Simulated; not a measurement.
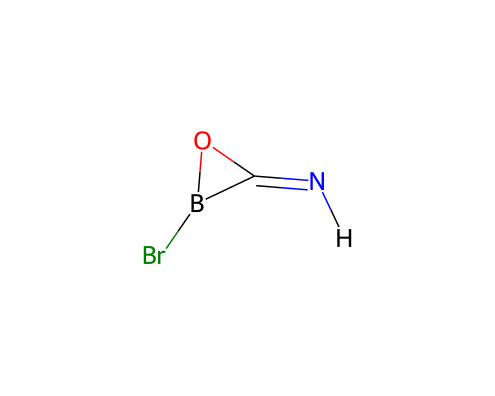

A structural formula.

Question: Write the SMILES.

Answer: [H]/N=C1/OB1Br

Question: What is the molecular formula?

Answer: CHBBrNO.

Question: An optimisation with PBE0-D4/def2-TZVP gave a structure of which point group?

Answer: Cs.

More results for the same structure follow; atom numbers are the same in all pictures, views and colours differ. The geometry was computed by an optimisation with PBE0-D4/def2-TZVP.

**Charges**

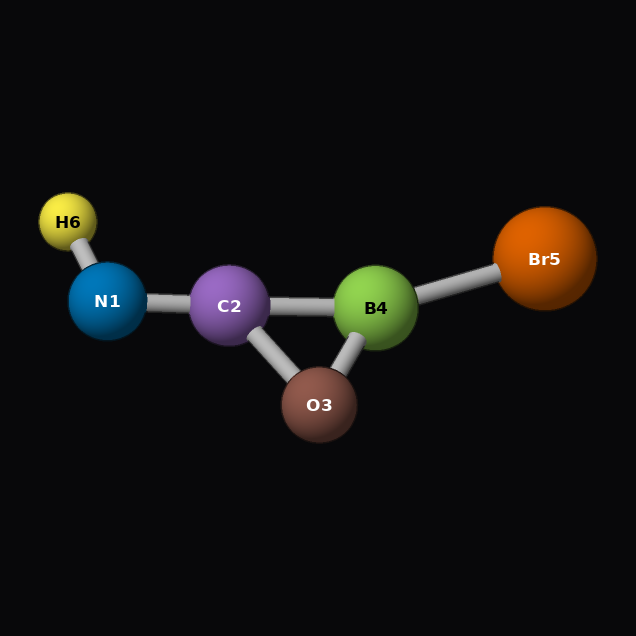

The questions are on Mulliken charges. Level of theory: RKS PBE0-D4/def2-TZVP.

Question: Which atom carries the highest charge (most positive or least negative)?

Answer: H6 (0.25 e).

Question: And the lowest?

Answer: N1 (−0.25 e).

List the Mulliken charges.

```tsv
atom	value (e)
N1	−0.25
C2	0.19
O3	−0.17
B4	−0.03
Br5	0.01
H6	0.25
```

**Dipole moment**

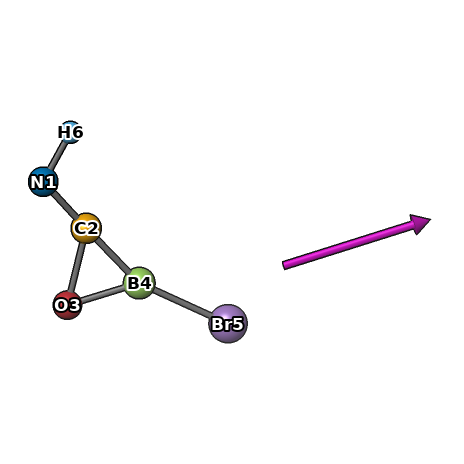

The arrow beside the molecule shows the direction of the dipole moment, from the negative to the positive end (its length means nothing). Level of theory: RKS PBE-D4/def2-TZVPP.

Question: How large is the dipole moment?

Answer: 2.40 D; it points from the side of N1, O3 to the side of Br5 (the outermost atoms at the two ends).

**Thermal motion**

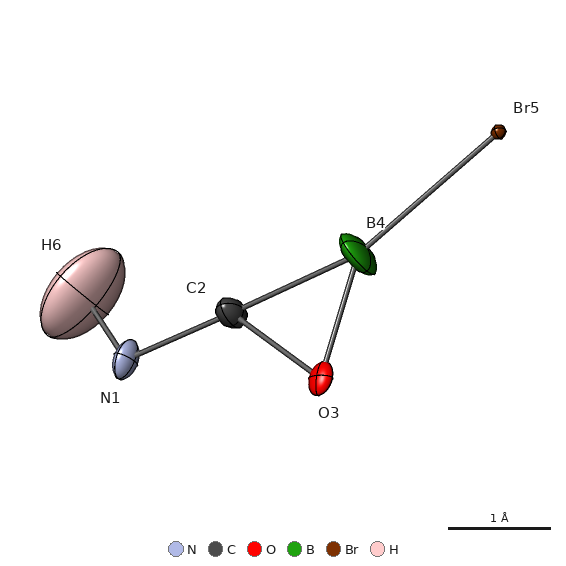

Displacement ellipsoids at the 50 % level, enlarged 2 times, from the internal vibrations of the free molecule (harmonic, no overall translation or rotation; no half-axis is drawn under 0.075 Å). Vibrations computed with RKS PBE0-D4/def2-TZVP. Temperature: 298 K.

List U_eq and the three principal root-mean-square amplitudes for each kind of atom.

```json
{"atom": "N1", "U_eq (Å²)": "0.0027", "rms amplitudes (Å)": "0.035, 0.050, 0.067"}
{"atom": "C2", "U_eq (Å²)": "0.0028", "rms amplitudes (Å)": "0.044, 0.047, 0.066"}
{"atom": "O3", "U_eq (Å²)": "0.0019", "rms amplitudes (Å)": "0.020, 0.044, 0.059"}
{"atom": "B4", "U_eq (Å²)": "0.0051", "rms amplitudes (Å)": "0.036, 0.077, 0.090"}
{"atom": "Br5", "U_eq (Å²)": "0.00019", "rms amplitudes (Å)": "0.007, 0.012, 0.019"}
{"atom": "H6", "U_eq (Å²)": "0.0180", "rms amplitudes (Å)": "0.076, 0.135, 0.173"}
```

Mulliken values depend strongly on the basis set and can even reverse the polarity of a bond.

Wall time of the runs with 6 atoms in the input: PBE-D4/def2-TZVPP single point, 3 s; PBE0-D4/def2-TZVP relaxation, 50 s; PBE0-D4/def2-TZVP vibrational analysis, 2.1 min. They ran on 2 threads of Arm Neoverse V1. Launch command: `dft run in.yaml --threads 2 --pin off --events-out ev --progress --plain --max-ram 4352MiB`. Each time covers all that its run computed. The hosts were shared with other jobs. The program was a development build.
